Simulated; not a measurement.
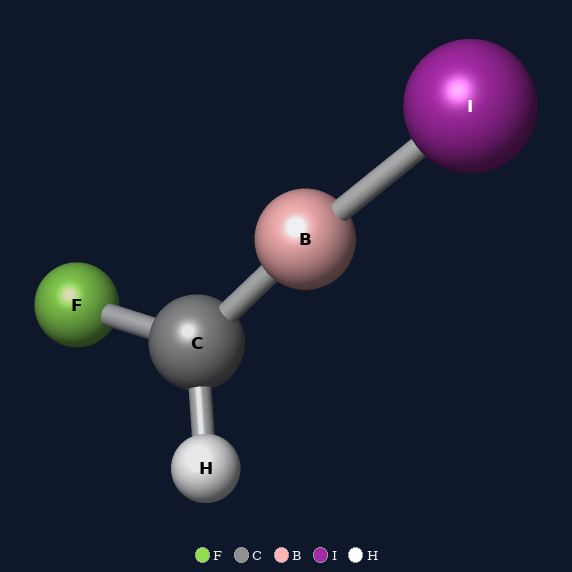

The computed structure is the end point of a PBE-D4/def2-SVP optimisation. No frequency run is at hand to confirm it as a minimum. Method: RKS PBE-D4/def2-SVP, core potentials on I.

What does the calculation give?

The species is CHBFI.
- dipole moment: 2.17 D

Cost: the run behind this (5 atoms in its input) took 14 s on 2 threads of Arm Neoverse V2. The host was shared, and the program was a development build.
